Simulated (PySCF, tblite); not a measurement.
**C₇H₁₀N+: geometry, infrared bands and NMR shifts**

Aim: predict the infrared bands and NMR shifts of C₇H₁₀N+ (`Cc1cccc([NH3+])c1`).

The runs use tblite 0.8.0 and PySCF 2.14.0, with density-fitted response routines of our own; the level of theory stands in each step. All values are computed, except where a source is named. Atoms count from 0, in the outputs and in this text.

## (1) The starting structure

18 atoms, charge 1, multiplicity 1; geometry from: force field or distance geometry start.

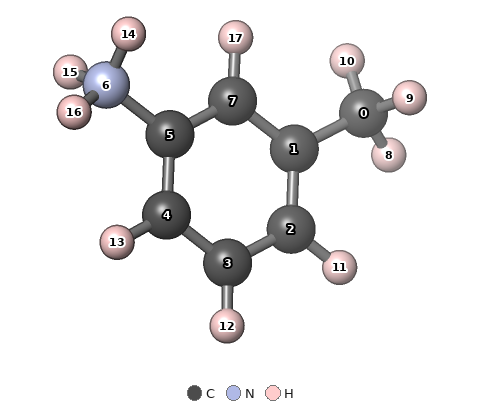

The starting geometry (carbon dark grey, nitrogen light blue, hydrogen pink), atoms numbered.

## (2) Geometry optimisation with GFN2-xTB

What the job is given:

```
{"job": {"kind": "relax", "xc": "GFN2-xTB", "basis": "xTB"}, "charge": 1, "multiplicity": 1}
C     -2.311000    -1.163800    -0.563700
C     -1.149300    -0.276000    -0.253600
C     -1.329000     1.077900     0.024600
C     -0.258700     1.912300     0.337000
C      1.027300     1.371600     0.428400
C      1.210700     0.015000     0.174000
N      2.542400    -0.542200     0.249100
C      0.152400    -0.811500    -0.148600
H     -3.088600    -0.603400    -1.096200
H     -2.750600    -1.564200     0.365500
H     -2.022100    -1.995900    -1.208300
H     -2.342500     1.509600    -0.025200
H     -0.433900     2.964300     0.549900
H      1.855300     2.036700     0.668500
H      2.510600    -1.452300     0.718000
H      2.919500    -0.655100    -0.682200
H      3.168400     0.065600     0.796200
H      0.290400    -1.882300    -0.344900
```

Launch:

```console
$ OMP_NUM_THREADS=1 python probes_run.py task.json out
```

This one command runs all jobs of the session in turn.

Output:

```text
step      E/eV     max force
  0    -613.94076    1.390
  1    -614.00065    0.426
  2    -614.01957    0.251
  3    -614.02590    0.139
  4    -614.02814    0.110
  5    -614.03010    0.097
  6    -614.03082    0.071
  7    -614.03131    0.054
  8    -614.03165    0.047
  9    -614.03187    0.032
 10    -614.03198    0.023
 11    -614.03206    0.022
 12    -614.03212    0.021
 13    -614.03217    0.016
 14    -614.03220    0.010
 15    -614.03221    0.010
```

Relaxation path:

```tsv
step	energy from step 0 (eV)	largest force (eV/Å)
0	0.0000	1.3896
1	-0.0599	0.4264
2	-0.0788	0.2511
3	-0.0851	0.1392
4	-0.0874	0.1095
5	-0.0893	0.0975
6	-0.0901	0.0711
7	-0.0906	0.0539
8	-0.0909	0.0473
9	-0.0911	0.0324
10	-0.0912	0.0232
11	-0.0913	0.0216
12	-0.0914	0.0211
13	-0.0914	0.0164
14	-0.0914	0.0103
15	-0.0915	0.0095
```

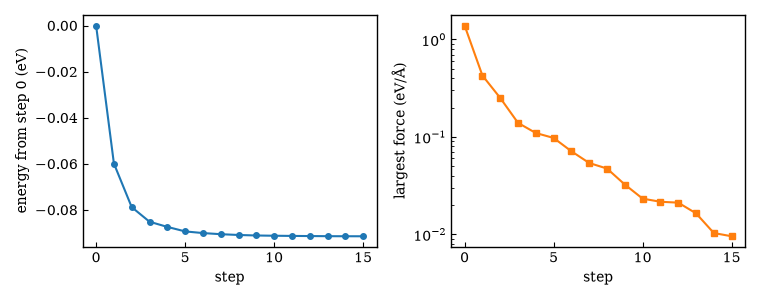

Energy and force, step by step.

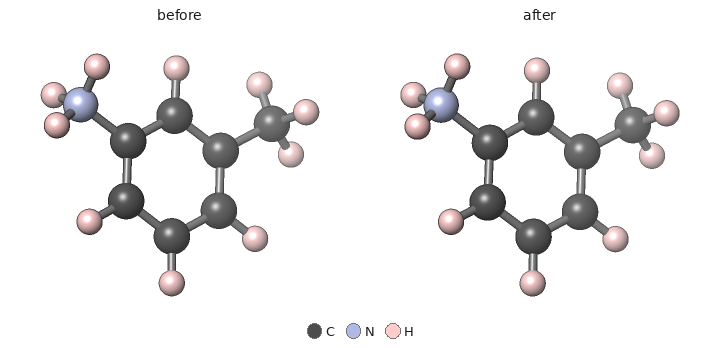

Before and after, at one scale.

Distances of close pairs at the start and the end, largest changes first:

```tsv
bond	before (Å)	after (Å)	change (Å)
C5–N6	1.446	1.489	+0.044
C2–H11	1.103	1.079	-0.024
C1–C7	1.411	1.392	-0.019
N6–H15	1.011	1.030	+0.019
C7–H17	1.097	1.080	-0.017
C0–H9	1.103	1.090	-0.013
C4–C5	1.392	1.381	-0.011
C3–C4	1.398	1.387	-0.011
```

The final coordinates are the input of the step that follows.

## (3) Harmonic vibrations with GFN2-xTB

What the job is given:

```
{"job": {"kind": "ir", "xc": "GFN2-xTB", "basis": "xTB"}, "charge": 1, "multiplicity": 1}
C     -2.313328    -1.155944    -0.569112
C     -1.157442    -0.275627    -0.235562
C     -1.337745     1.081985     0.020788
C     -0.271577     1.899554     0.345778
C      1.011723     1.378051     0.424737
C      1.186769     0.030387     0.176836
N      2.555732    -0.551124     0.253770
C      0.129960    -0.798368    -0.150963
H     -3.089950    -0.597648    -1.083924
H     -2.745698    -1.556842     0.347824
H     -2.006996    -1.993279    -1.190184
H     -2.330735     1.499705    -0.035256
H     -0.432375     2.947953     0.538578
H      1.846706     2.014737     0.672505
H      2.527782    -1.472261     0.711180
H      2.954132    -0.672622    -0.688197
H      3.169630     0.076342     0.790152
H      0.294653    -1.848683    -0.340609
```

Output:

```text
mode    cm-1     km/mol
  1     -44.8      0.05
  2       9.9      1.42
  3     191.1     15.54
  4     206.9      9.79
  5     267.3     13.15
  6     390.5      4.15
  7     401.9      7.09
  8     488.5      2.64
  9     496.4      2.54
 10     515.0      0.64
 11     640.4      3.79
 12     716.9      0.55
 13     777.5     18.60
 14     860.9      0.03
 15     899.7      0.50
 16     907.4     17.55
 17     935.7     13.70
 18     936.7     18.09
 19     964.7     58.39
 20     988.4      7.76
 21    1016.0      9.07
 22    1023.5     14.92
 23    1128.5      5.39
 24    1137.1     15.59
 25    1182.3      0.94
 26    1243.1      3.50
 27    1264.0      3.11
 28    1331.9      9.42
 29    1351.0    249.03
 30    1400.5     29.40
 31    1417.5     91.27
 32    1422.7     22.07
 33    1431.0     42.41
 34    1459.6     13.52
 35    1464.5     23.99
 36    1475.3     17.81
 37    1562.4     10.35
 38    1608.8     41.91
 39    3009.7      3.38
 40    3054.5      7.55
 41    3061.4      3.81
 42    3086.8     10.34
 43    3094.8      4.92
 44    3107.9      1.84
 45    3118.9      1.83
 46    3211.7     85.72
 47    3236.0     76.96
 48    3240.5     48.81
```

Which atoms move in the most intense modes:

```tsv
cm⁻¹	km/mol	atoms
965	58.4	H15 39 %, H14 22 %, N6 14 %, C5 12 %
1351	249.0	H16 29 %, H14 29 %, H15 26 %, N6 15 %
1418	91.3	H16 45 %, H14 37 %, H15 12 %
1431	42.4	H15 36 %, H14 19 %, H16 13 %
1609	41.9	C5 28 %, C2 25 %, C7 13 %, C3 12 %
3212	85.7	H15 82 %
3236	77.0	H14 57 %, H16 33 %
3240	48.8	H16 58 %, H14 29 %
```

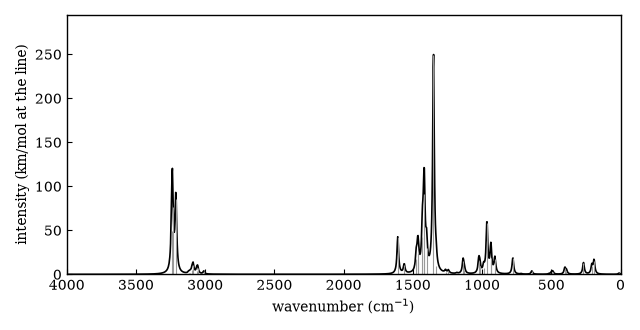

The infrared spectrum from these modes, unscaled. Lines are broadened to a width of 14 cm⁻¹ (Lorentzian).

## (4) NMR shieldings: PBE0/pcSseg-1

The job, as its differences from that of step 3:

```diff
@@ -1,2 +1,2 @@
-{"job": {"kind": "ir", "xc": "GFN2-xTB", "basis": "xTB"}, "charge": 1, "multiplicity": 1}
+{"job": {"kind": "nmr", "xc": "PBE0", "basis": "pcSseg-1"}, "charge": 1, "multiplicity": 1}
 C     -2.313328    -1.155944    -0.569112
```

Method: GIAO PBE0/pcSseg-1 NMR shielding, non-relativistic, gas phase.

Output:

```text
coarse grid: 14864 points
cycle   1  E = -326.7271589446  dE =  1.621e+00  |g| = 4.616e-01  |ddm| = 4.027e+00
cycle   2  E = -326.6872896006  dE =  3.987e-02  |g| = 6.341e-01  |ddm| = 1.494e+00
cycle   3  E = -326.7928788078  dE = -1.056e-01  |g| = 1.079e-01  |ddm| = 7.570e-01
cycle   4  E = -326.7951683357  dE = -2.290e-03  |g| = 5.103e-02  |ddm| = 1.367e-01
cycle   5  E = -326.7958445147  dE = -6.762e-04  |g| = 1.140e-02  |ddm| = 6.464e-02
cycle   6  E = -326.7958753556  dE = -3.084e-05  |g| = 3.075e-03  |ddm| = 1.269e-02
cycle   7  E = -326.7958775750  dE = -2.219e-06  |g| = 7.711e-04  |ddm| = 3.583e-03
final grid: 143168 points
cycle   8  E = -326.8392030229  dE = -4.692e-05  |g| = 8.642e-03  |ddm| = 5.032e-02
cycle   9  E = -326.8392012377  dE =  1.785e-06  |g| = 9.167e-03  |ddm| = 2.025e-02
cycle  10  E = -326.8392219559  dE = -2.072e-05  |g| = 1.385e-03  |ddm| = 1.050e-02
cycle  11  E = -326.8392224695  dE = -5.136e-07  |g| = 3.143e-04  |ddm| = 1.681e-03
cycle  12  E = -326.8392224957  dE = -2.621e-08  |g| = 7.151e-05  |ddm| = 3.418e-04
cycle  13  E = -326.8392224967  dE = -9.721e-10  |g| = 2.701e-05  |ddm| = 7.209e-05
converged SCF energy = -326.8392224967

GIAO shielding tensors (ppm)
atom      isotropic    diamagn.    paramagn.     s11        s22        s33       span
  0 C      162.683     243.839     -81.156    144.634    154.277    189.137     44.503
  1 C       31.916     261.496    -229.580    -63.611    -15.786    175.145    238.756
  2 C       42.711     252.544    -209.833    -63.964     21.840    170.257    234.221
  3 C       46.873     254.526    -207.653    -59.209     21.899    177.928    237.137
  4 C       64.398     253.994    -189.596    -27.040     51.186    169.048    196.089
  5 C       57.955     265.211    -207.256    -41.252     92.668    122.450    163.702
  6 N      194.350     321.754    -127.405    166.330    192.642    224.077     57.747
  7 C       61.438     253.827    -192.388    -28.146     53.192    159.270    187.416
  8 H       28.744      27.487       1.257     23.590     27.808     34.833     11.243
  9 H       28.540      26.846       1.694     25.242     25.582     34.795      9.553
 10 H       29.035      28.178       0.857     23.703     28.718     34.685     10.982
 11 H       23.379      31.828      -8.449     19.768     22.708     27.661      7.893
 12 H       23.433      29.398      -5.965     19.775     24.245     26.279      6.504
 13 H       24.319      31.256      -6.937     20.582     24.457     27.919      7.337
 14 H       25.251      28.724      -3.473     18.333     23.116     34.304     15.971
 15 H       24.949      28.102      -3.153     19.401     21.247     34.200     14.798
 16 H       25.547      27.774      -2.227     18.589     23.302     34.749     16.160
 17 H       24.255      34.318     -10.063     20.093     23.196     29.475      9.382
```

Run time: 39 s. Hardware: 1 thread of Intel Xeon at 2.70GHz, shared host; peak memory 0.83 GiB.

Shifts follow as δ = σ(reference) − σ, with reference shieldings (ppm) from runs at the same level and on the same kind of geometry: ¹H TMS 31.72, ¹³C TMS 186.9, ¹⁵N NH3 267.7. The references are single molecules in the gas phase, so shifts against H2O, NH3 or PH3 are not on the usual liquid scales. Atoms listed in one row are averaged.

```tsv
atoms	environment	σ (ppm)	δ (ppm)
C1	substituted aromatic carbon	31.9	155.0
C2	aromatic CH	42.7	144.2
C3	aromatic CH	46.9	140.1
C5	aromatic carbon bearing nitrogen	58.0	129.0
C7	aromatic CH	61.4	125.5
C4	aromatic CH	64.4	122.5
C0	methyl carbon on an aromatic ring	162.7	24.2
H11	hydrogen on an aromatic CH	23.38	8.34
H12	hydrogen on an aromatic CH	23.43	8.28
H17	hydrogen on an aromatic CH	24.25	7.46
H13	hydrogen on an aromatic CH	24.32	7.40
H14, H15, H16	hydrogen on an ammonium nitrogen	25.25	6.47
H8, H9, H10	hydrogen on a methyl carbon on an aromatic ring	28.77	2.94
N6	ammonium nitrogen	194.3	73.4
```

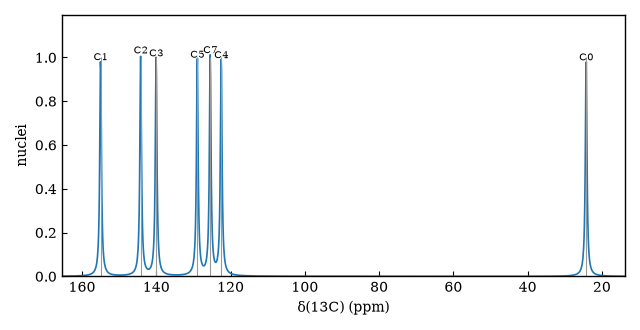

¹³C lines at the computed shifts, without couplings. Lines are broadened to a width of 0.52 ppm (Lorentzian).

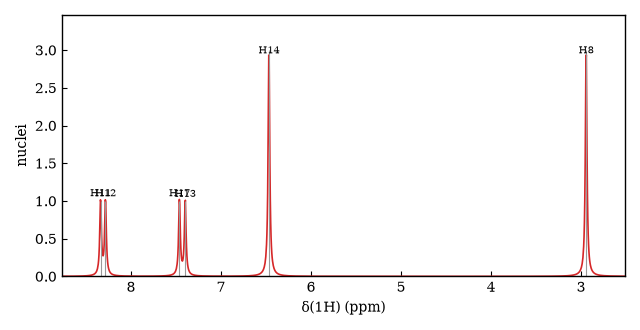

¹H lines at the computed shifts, without couplings. Lines are broadened to a width of 0.02 ppm (Lorentzian).

The run also stored atomic charges by several schemes (e):

```tsv
atoms	Mulliken	IAO	Hirshfeld	ESP fit
C0	-0.11	-0.43	-0.10	-0.55
C1	-0.36	0.06	0.04	0.47
C2	0.03	-0.13	-0.01	-0.34
C3	-0.05	-0.12	-0.01	0.02
C4	0.01	-0.17	-0.05	-0.45
C5	-0.07	0.05	0.04	0.49
N6	-0.27	-0.31	0.03	-0.69
C7	0.08	-0.18	-0.05	-0.59
```

IAO charges:

C0 -0.43; C1 0.06; C2 -0.13; C3 -0.12; C4 -0.17; C5 0.05; N6 -0.31; C7 -0.18; H8 0.17; H9 0.18; H10 0.16; H11 0.18; H12 0.19; H13 0.17; H14 0.34; H15 0.34; H16 0.34; H17 0.16

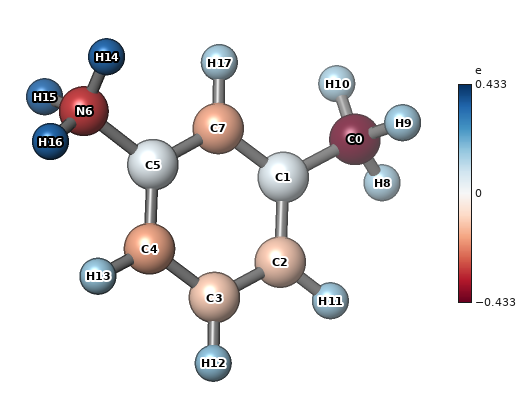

IAO charges, as colours on the atoms.

Mayer bond orders: C0–C1 1.07, C1–C2 1.40, C2–C3 1.46, C3–C4 1.45, C4–C5 1.38, C5–N6 0.82, C5–C7 1.37, C7–C1 1.40.

Ring of atoms C1, C2, C3, C4, C5, C7: NICS(0) -9.7, NICS(1) -11.3, NICS(1)zz -27.9 ppm.

## (5) Results

| quantity | value |
| --- | --- |
| strongest single infrared mode (GFN2-xTB) | 1351 cm⁻¹, 249 km/mol |
| zero-point energy (GFN2-xTB) | 95.4 kcal/mol |
| ¹³C shifts against TMS (PBE0/pcSseg-1) | 155.0, 144.2, 140.1, 129.0, 125.5, 122.5, 24.2 ppm |
| ¹H shifts against TMS (PBE0/pcSseg-1, means over atoms taken as alike) | 8.34, 8.28, 7.46, 7.40, 6.47, 2.94 ppm |
| ¹⁵N shifts against NH3 (PBE0/pcSseg-1) | 73.4 ppm |

**Reading.** Over 15 steps the energy fell by 0.091 eV; of the bonded pairs, C5–N6 changed most, 1.446 to 1.489 Å. The lowest mode is imaginary (45i cm⁻¹), so the xTB geometry is not a minimum. The strongest single mode, at 1351 cm⁻¹, moves mainly H16, H14 and H15. Unscaled tight-binding wavenumbers are off by several per cent, some by more. Its intensities can rank the bands wrongly. NICS(1)zz of -28 ppm above the planar ring from C1 marks a diatropic (aromatic) ring current.
